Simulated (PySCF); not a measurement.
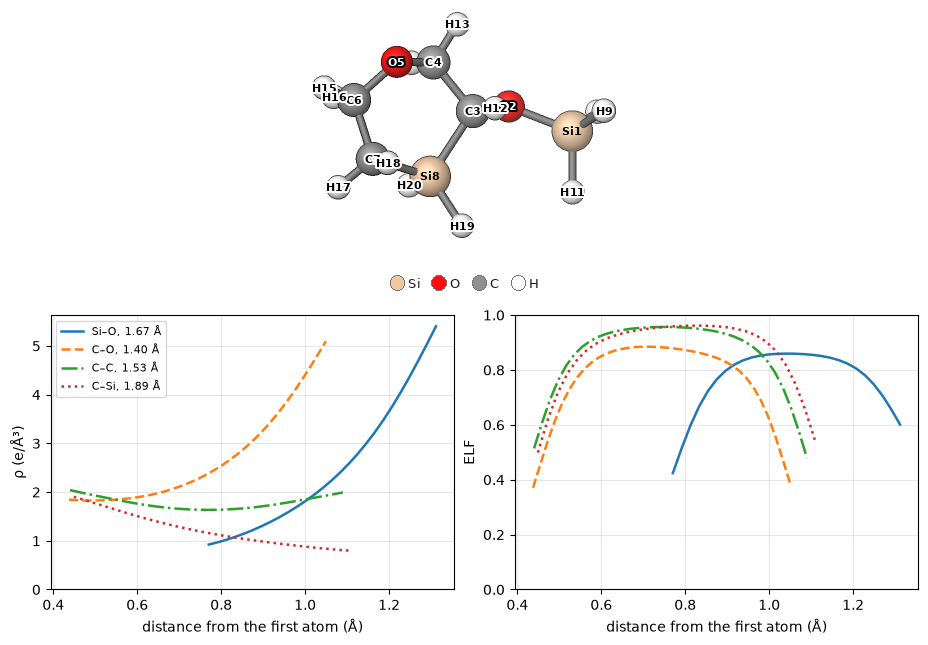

Figure. C4H12O2Si2 (SMILES [SiH3]O[C@H]1COCC[SiH2]1). Electron density and ELF along straight lines between neighbouring atoms. The curves leave out the atomic cores. The structure is drawn too.

Geometry: PBE0-D3(BJ)/def2-SVP.

These are results of PBE0/pcSseg-1, SCF density, gas phase, non-relativistic (PySCF 2.14.0), not measurements.

```xyz
20

Si    2.5927   -0.9222    0.9865
O     1.3035   -0.5036    0.0185
C     0.0422   -0.0850    0.4999
C    -0.5817    0.8325   -0.5582
O    -1.8216    1.3460   -0.1620
C    -2.8920    0.4378   -0.2235
C    -2.8441   -0.6257    0.8748
Si   -1.1785   -1.5161    0.8299
H     2.8888    0.1754    1.9606
H     3.7491   -1.1402    0.0775
H     2.3086   -2.1724    1.7586
H     0.1442    0.5200    1.4248
H     0.0917    1.6867   -0.7326
H    -0.6618    0.2775   -1.5161
H    -3.8069    1.0439   -0.1346
H    -2.9186   -0.0482   -1.2210
H    -3.6821   -1.3330    0.7620
H    -2.9624   -0.1392    1.8578
H    -0.8785   -2.2629    2.0901
H    -1.1117   -2.4628   -0.3269
```

What can be read from the curves?

Si–O (1.67 Å): ρ is about 1.1 e/Å³ halfway; the ELF peaks at about 0.85 between the atoms: a polar covalent bond.
C–O (1.40 Å): the density is about 2.1 e/Å³ at the midpoint, with its minimum of 1.8 e/Å³ about 0.5 Å from C; the ELF peaks at about 0.90 between the atoms, as expected for a polar covalent bond.
C–C (1.53 Å): ρ at the midpoint is about 1.6 e/Å³; the ELF peaks at about 0.95 between the atoms: a shared electron pair.
C–Si (1.89 Å): ρ is about 0.93 e/Å³ halfway; the ELF peaks at about 0.95 between the atoms, as expected for a shared electron pair.

Cost: the PBE0/pcSseg-1 NMR shielding run behind this (20 atoms in its input) took 91 s (wall time) on one thread of Arm Neoverse N1, with a peak memory of 0.98 GiB. The host was shared with other jobs.
